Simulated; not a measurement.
# SnO2 monolayer (2H): from the cell to its phonons, part 3 of 3

Wanted: phonon frequencies of SnO2 monolayer (2H) and what follows from them.

DFT PBE, scalar-relativistic, plane waves, PAW.

So far. Step 4 (Relaxing to small forces for the phonons): The largest force component left is 0.36 meV/Å, within the tolerances set. Step 5 (Modes at Γ): Before it was imposed, the acoustic sum rule was missed by 2.0e-4 eV/Å² and the charge sum rule by 0.0029 e. Small misses are needed for a sound result but don't prove that mesh and cutoff are converged. The lowest optical mode is imaginary, 74.8i cm⁻¹, so the energy falls along it.

### Step 6. Response at finite wavevector

Stability and thermal properties need the whole zone. Linear response on a 6×6×1 q mesh gives force constants as far as a supercell of that size would, and the tensors from the zone-centre run are typed in so that the long-range dipole term is interpolated apart.

File input.yaml:

```yaml
crystal:
  lattice:
    - [3.1019443762, 0.0, 0.0]
    - [-1.5509721881, 2.6863626309, 0.0]
    - [0.0, 0.0, 28.7]
  atoms:
    - { symbol: Sn, position: [0.3333333333, 0.6666666667, 0.3484320557] }
    - { symbol: O, position: [0.6666666667, 0.3333333333, 0.3913020119] }
    - { symbol: O, position: [0.6666666667, 0.3333333333, 0.3055620995] }
  periodic: [true, true, false]
kpoints:
  mp_grid: { grid: [12, 12, 1] }
hamiltonian:
  xc: pbe
scf:
  occupations: { method: fixed }
output:
  eigenvalues: true
phonons:
  method: dfpt
  qmesh: [6, 6, 1]
  temperatures: { t_max: 1000, t_step: 50 }
  qpath:
    path:
      - [0.0, 0.0, 0.0]
      - [0.5, 0.0, 0.0]
      - [0.33333333, 0.33333333, 0.0]
      - [0.0, 0.0, 0.0]
    npoints: 10
  isolated: true
  non_analytic_term:
    high_frequency_dielectric_tensor: [[1.8303, 0.0, 0.0], [0.0, 1.8303, 0.0], [0.0, 0.0, 1.1202]]
    born_effective_charges:
      - { species: Sn, tensor: [[4.1734, 0.0, 0.0], [0.0, 4.1734, 0.0], [0.0, 0.0, 0.5505]] }
      - { species: O, tensor: [[-2.0867, 0.0, 0.0], [0.0, -2.0867, 0.0], [0.0, 0.0, -0.2752]] }
      - { species: O, tensor: [[-2.0867, 0.0, 0.0], [0.0, -2.0867, 0.0], [0.0, 0.0, -0.2752]] }
    source: "zone-centre run at this cell"
```

On the command line:

```
dft run input.yaml --threads 4 --pin off --max-ram 14336MiB --backend cpu --events-out ev --progress --plain --runs-dir out
```

Numbers of over 12 decimals in the logs are rounded to 6 here.

The program printed:

```text
Warning: phonons: the dynamical matrix that this run interpolates holds no multipole term above the dipole-dipole one, and a site of this crystal is no centre of inversion, so its interpolated transverse optical and acoustic branches and sound speeds can stay off near Gamma, and the density of states and the thermodynamics with them. What a run solves at a wave vector of phonons.qpoints, Gamma apart, where the deck admits one, is free of this, and under fd what a larger phonons.supercell samples
[...]
Crystal: 3 atoms, lattice volume = 239.156 Å³
Basis set: ecut = 420 eV, 4631 PW (Γ), exchange–correlation on 48×48×384 points (8 copies of the dense FFT grid, shifted against one another)
Bands: 17, of which v1, the nominal top of the filled ones, is band 13 counted from 1 (12 counted from 0)
Symmetry: 12 space group operations
k-points: 19 of 144 (irreducible under 6 space group operations, time reversal used)
[...]
SCF iter   1: F=—  HF=-7157.063320 eV  |F-HF|=—  |Δ(HF+E_count)|=         —  Δρ=2.42e-3  dr2=1.04e-2  ethr=1.77e-3  ⟨swp⟩=7.6  Hψ=2064  notcnv=0  defer=37
[...]
SCF iter  10: F=-7157.060494 eV  HF=-7157.060494 eV  |F-HF|=1.82e-11  |Δ(HF+E_count)|=  3.18e-11  Δρ=1.44e-8  dr2=3.27e-13  ethr=1.00e-12  ⟨swp⟩=22.5  Hψ=3482  notcnv=0
SCF 1 converged in 10 iterations: F = -7157.060494 eV  dr2 = 3.27e-13
[...]
NSCF: frozen V_eff on 19 k-points
[...]
DFPT response loops at q = (0, 0, 0) (fractional): preconditioner auto → none (the input reference at scf.mixing.eps_inf says where Resta's filter doesn't serve); β = 0.50; Broyden in place of MSR1
[...]
SCF converged after 10 iterations
Free energy (F): -7157.060494 eV
[...]
Internal energy: -7157.060494 eV  (E = F + TS)
E sigma→0 (E₀):  -7157.060494 eV
Fermi energy:    -8.450400 eV
[...]
--- Band table (eV; the first three rows and the last of 19) ---
  k-point 0: bands = [... 9 lower, -9.8227, -9.2633, -9.2633, -9.1250, -7.7997, -2.7628, -0.3454, -0.1089]
  k-point 1: bands = [... 9 lower, -9.9161, -9.5296, -9.2754, -9.0819, -7.3833, -2.4278, -0.2229, 0.0345]
  k-point 2: bands = [... 9 lower, -10.1649, -10.1559, -9.3080, -8.9735, -6.6191, -1.6033, -0.1670, 0.2775]
  k-point 18: bands = [... 9 lower, -11.6904, -11.4618, -10.3736, -8.4504, -3.8004, -3.6228, 1.2359, 1.9027]
--- Phonons (Γ-DFPT): 6 representative perturbations + reference (Σ response iterations 26) ---
  ASR residual: 3.437e-5 → 0.000e0 eV/Å²; symmetrization residual: 3.582e-6 eV/Å²
[...]
ASR residual per site (eV/Å²): 3.44e-5 1.16e-5 2.36e-5
  Γ frequencies (cm⁻¹): -74.79 -74.79 0.00 0.00 0.00 323.57 323.57 512.87 618.95
--- Phonons (arbitrary-q DFPT): 7 irreducible q on the 6×6×1 mesh ---
  q = [0.0000, 0.0000, 0.0000] (star 1, of the zone-centre solve; hermiticity 2.94e-7, symmetrization 3.80e-12, taken by the last average 1.86e-8): -74.79 -74.79 -0.00 0.00 0.00 323.57 323.57 512.87 618.95
  q = [0.0000, 0.1667, 0.0000] (star 6, 9 solved perturbations on 78 of 144 k-point pairs; hermiticity 3.34e-7, symmetrization 2.31e-11, taken by the last average 1.05e-7): 3.25 73.20 79.53 142.67 200.51 331.27 475.95 478.31 617.86
[...]
q = [0.1667, 0.1667, 0.0000] (star 6, 6 solved perturbations in 666 linear systems a pass and spin channel, the states on 144 of 144 k-point pairs; hermiticity 4.79e-7, symmetrization 7.80e-11, taken by the last average 6.31e-8): 22.13 139.05 174.47 217.85 289.72 352.09 442.58 470.61 616.39
[...]
sum rule: each row above includes the acoustic sum rule's correction from the zone centre's row sums; it moved no ω² by more than (0.63 cm⁻¹)²
  mesh force constants: q→R imaginary residual 4.39e-19; ASR residual 3.437e-5 → 0.000e0 eV/Å²; symmetrization residual 3.197e-14 eV/Å²
  interpolated dispersion: 31 rows × 9 modes
  density of states and harmonic sums: on the 24×24×1 q-mesh, interpolated from the force constants of a 6×6×1 supercell (with the dipole–dipole term of supplied tensors)
  largest difference from the sums on the solved wave vectors: F 2.93e-2 eV, S 3.24e-5 and C_V 3.53e-6 eV/K
  zero-point energy: 0.170725 eV/cell   skipped modes (ω ≤ 0): 17, of them read as no rigid motion or as one in doubt: 14 (1.701e-1 modes/cell left out, lowest -74.79 cm⁻¹)   left out of the sums: 1.95e-2 of the cell's modes: C_V's classical limit lies that fraction below 3 k_B per atom; for a crystal, a wire or a layer, F and S can be off by more, and a phonons.interpolated_qmesh denser along its periods is the remedy for the sampling
```

The job ended after 8.4 min (4 threads of Arm Neoverse V1, shared host; peak memory 1.7 GiB).

This step gave:

- sum-rule residual before enforcement: 3.44e-5 eV/Å²
- lowest frequency on the path: -74.79 cm⁻¹
- highest frequency on the path or at a solved wavevector: 619 cm⁻¹
- lowest mode on the q mesh (acoustic modes at Γ apart): -74.79 cm⁻¹

Frequencies (cm⁻¹) solved at each irreducible wavevector; negative means imaginary. Frequencies by wavevector, by row:

```
q in reciprocal lattice units  star  mode 1  mode 2  mode 3  mode 4  mode 5  mode 6  mode 7  mode 8  mode 9
                        0 0 0     1   -74.8   -74.8       0       0       0   323.6   323.6   512.9     619
                   0 0.1667 0     6     3.2    73.2    79.5   142.7   200.5   331.3   475.9   478.3   617.9
                   0 0.3333 0     6    35.4   131.2   157.5   255.5   322.6   343.8   430.3   468.1     616
                     0 -0.5 0     3    51.5   148.6   183.1   303.6     349   364.8   401.6   454.8   614.7
              0.1667 0.1667 0     6    22.1   139.1   174.5   217.8   289.7   352.1   442.6   470.6   616.4
              0.1667 0.3333 0    12    47.8   180.5   238.9   276.8   344.8   376.3   405.5   450.3   614.5
              0.3333 0.3333 0     2    55.1   228.3   263.5   316.6   322.8   392.4   416.2   422.8   613.6
```

Interpolated from a 6×6×1 q mesh, with the LO-TO term (at Γ the limit along the path; where Γ stands inside the path, tables give the limit on arrival). The phonon branches at the labelled points (cm⁻¹):

```
point  branch 1  branch 2  branch 3  branch 4  branch 5  branch 6  branch 7  branch 8  branch 9
    Γ       -75       -75         0         0         0       324       324       513       619
    M        52       149       183       304       349       365       402       455       615
    K        55       228       264       317       323       392       416       423       614
    Γ       -75       -75         0         0         0       324       324       513       619
```

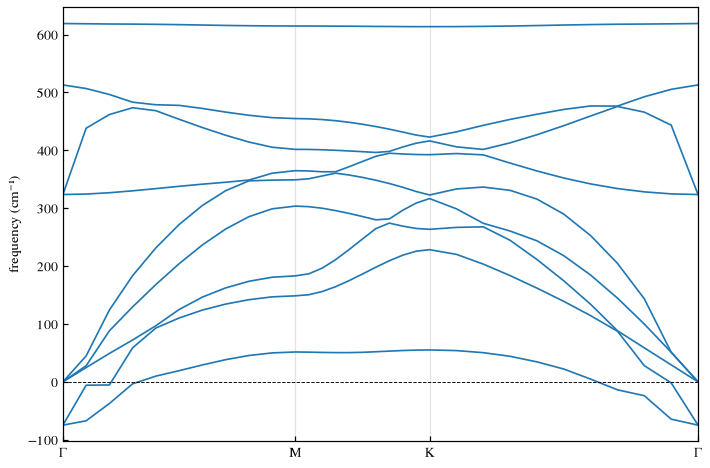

Phonon branches along the path.

The phonon density of states has structure finer than the step of the table below, so its rows give means over 50 cm⁻¹, whole bins alone (the curve runs from -75 to 625 cm⁻¹). Peaks (cm⁻¹: height): 45.0: 0.0332, 265.0: 0.0222, 345.0: 0.0366, 405.0: 0.0275, 455.0: 0.0342, 615.0: 0.1.

Tetrahedra on a 24×24×1 mesh, mean over bins of 10 cm-1. Interpolated from a 6×6×1 q mesh. The phonon density of states by wavenumber; means over each step:

```
wavenumber (cm⁻¹)  phonon density of states (1/cm⁻¹/cell)
              -50                                 0.00105
                0                                 0.00657
               50                                  0.0168
              100                                 0.00736
              150                                  0.0163
              200                                  0.0153
              250                                  0.0142
              300                                  0.0124
              350                                  0.0257
              400                                  0.0154
              450                                  0.0238
              500                                 0.00508
              550                                       0
              600                                  0.0200
```

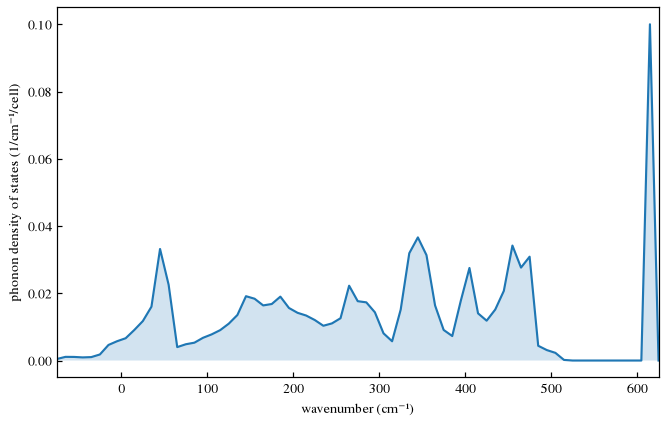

Phonon density of states against wavenumber.

The partial phonon density of states has structure finer than the step of the table below, so its rows give means over 50 cm⁻¹, whole bins alone (the curve runs from -84.8 to 648 cm⁻¹). Peaks (cm⁻¹: height): O 348.1: 0.0325, 403.4: 0.0244, 454.1: 0.0367, 615.3: 0.0727; Sn 48.8: 0.0313, 150.1: 0.0127, 269.9: 0.0142.

Phonopy on the run's constants, 21x21x1 mesh, Gaussian sigma 5.2 cm-1. Interpolated from a 6×6×1 q mesh. The partial phonon density of states by wavenumber; means over each step; values in 1/cm⁻¹/cell:

```
wavenumber (cm⁻¹)        O       Sn
              -50  0.00107   3.8e-5
                0  0.00120  0.00531
               50  0.00222   0.0144
              100  0.00362  0.00421
              150  0.00614  0.00993
              200  0.00809  0.00694
              250  0.00651  0.00761
              300  0.00665  0.00597
              350   0.0238  0.00219
              400   0.0153   5.8e-4
              450   0.0202  0.00156
              500  0.00538  0.00109
              550   1.1e-6   2.8e-7
              600   0.0187   1.7e-4
```

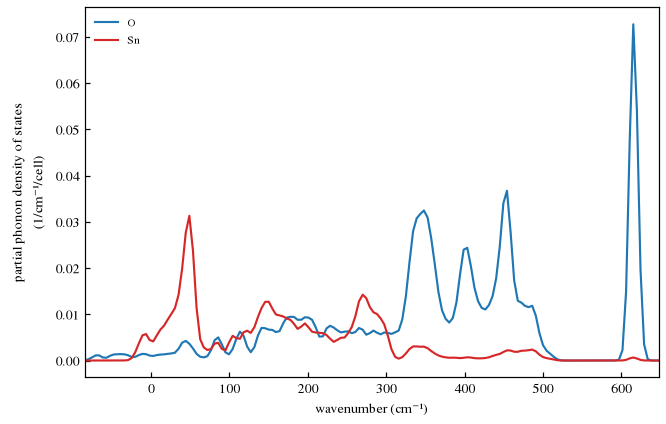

Partial phonon density of states, plotted against wavenumber.

Symmetry leaves 7 wavevectors to solve. The lowest mode among them, the acoustic zeros apart, lies at Γ and is imaginary, 74.8i cm⁻¹, so the energy falls along it.

### Step 7. Isotope substitution, element O, natural mass 15.999 amu

An isotope changes the mass and not the force constants, so no new electronic calculation is needed; the shifts show which modes move this element.

The same force constants with the mass of O changed from 15.999 to 17.999 u (phonopy, no LO-TO term). Both lists are sorted by frequency; levels can cross, so a row need not hold one and the same mode. Modes under 3 cm⁻¹ are left out. Isotope shifts, by row:

```
         q  rank  natural mass (cm⁻¹)  changed mass (cm⁻¹)
     0 0 0     1               -74.79               -70.51
     0 0 0     2               -74.79               -70.51
     0 0 0     6                323.6                309.1
     0 0 0     7                323.6                309.1
     0 0 0     8                512.9                489.9
     0 0 0     9                  619                583.5
0 0.1667 0     1                 3.26                 3.22
0 0.1667 0     2                 73.2                69.02
0 0.1667 0     3                79.53                78.65
0 0.1667 0     4                142.7                  141
0 0.1667 0     5                200.5                189.3
0 0.1667 0     6                331.3                315.8
0 0.1667 0     7                  476                454.1
0 0.1667 0     8                478.3                455.3
0 0.1667 0     9                617.9                582.6
0 0.3333 0     1                35.42                 35.2
0 0.3333 0     2                131.2                130.2
0 0.3333 0     3                157.5                148.5
0 0.3333 0     4                255.5                253.5
0 0.3333 0     5                322.6                304.8
0 0.3333 0     6                343.8                326.6
0 0.3333 0     7                430.3                407.2
0 0.3333 0     8                468.1                444.4
0 0.3333 0     9                  616                581.1
  0 -0.5 0     1                51.55                 51.4
  0 -0.5 0     2                148.6                147.6
  0 -0.5 0     3                183.1                172.6
  0 -0.5 0     4                303.6                303.4
  0 -0.5 0     5                  349                331.1
  0 -0.5 0     6                364.8                344.4
  0 -0.5 0     7                401.6                379.2
  0 -0.5 0     8                454.8                428.8
  0 -0.5 0     9                614.7                  580
```

A mode of this element alone would shift by -5.72 %. The highest zone-centre frequency without the field goes from 619.0 to 583.5 cm⁻¹ (-5.7 %).

### Step 8. Another isotope, element Sn, natural mass 118.71 amu

The same for Sn, from 118.71 to 123.91 u.

A mode of this element alone would shift by -2.12 %. The highest zone-centre frequency without the field goes from 619.0 to 619.0 cm⁻¹ (+0.0 %).

### Step 9. Summary of results

| Item | Value |
| --- | --- |
| space group after relaxation (within 0.01 Å) | P-6m2 |
| area per atom | 2.78 Å² |
| gap on the k-mesh | 0.651 eV |
| highest optical mode at the zone centre (no LO-TO term) | 619 cm⁻¹ |
| lowest optical zone-centre mode | -74.8 cm⁻¹ |
| largest Born charge (third of the trace) | 2.97 e |
| lowest mode on the q mesh (acoustic modes at Γ apart) | -74.8 cm⁻¹ |
| highest frequency on the path or at a solved wavevector | 619 cm⁻¹ |
| imaginary modes on the 6×6×1 q mesh | yes |

**Reading.** Modes are clearly imaginary (beyond 10i cm⁻¹) at 1 of the 7 irreducible wavevectors, most at Γ (74.8i cm⁻¹), so this structure is not a minimum of the energy. Without the field, the optical modes at Γ span -75 to 619 cm⁻¹ (negative means imaginary). The highest mode in this list at Γ, 619.0 cm⁻¹, is mostly motion of O (100 % of the kinetic energy). Among the real modes, the strongest infrared line is at 324 cm⁻¹. Averaged over orientations, the strongest Raman line at 532 nm and 300 K is at 619 cm⁻¹. The tensors are the static, non-resonant ones, while 532 nm light (2.33 eV) lies above the computed gap. In a sheet or slab the interpolated bending branch near Γ is rough, since the rotational sum rule isn't imposed. Dielectric tensors refer to the cell with its vacuum. Spin-orbit coupling is left out, which can matter for the heavy elements here. The starting cell was built on a prototype and not taken from a measurement. These are harmonic frequencies at zero temperature: anharmonic shifts, linewidths and thermal expansion are left out.

[Logs are printed without paths, hosts, clocks, repeated set-up lines and the standing remarks that a program may print on its own settings, such as how far it seeks lower states.]

[Hosts, paths, dates, database ids (printed as entryN), source tags and the programs' standing remarks are cut or masked in the printed files.]
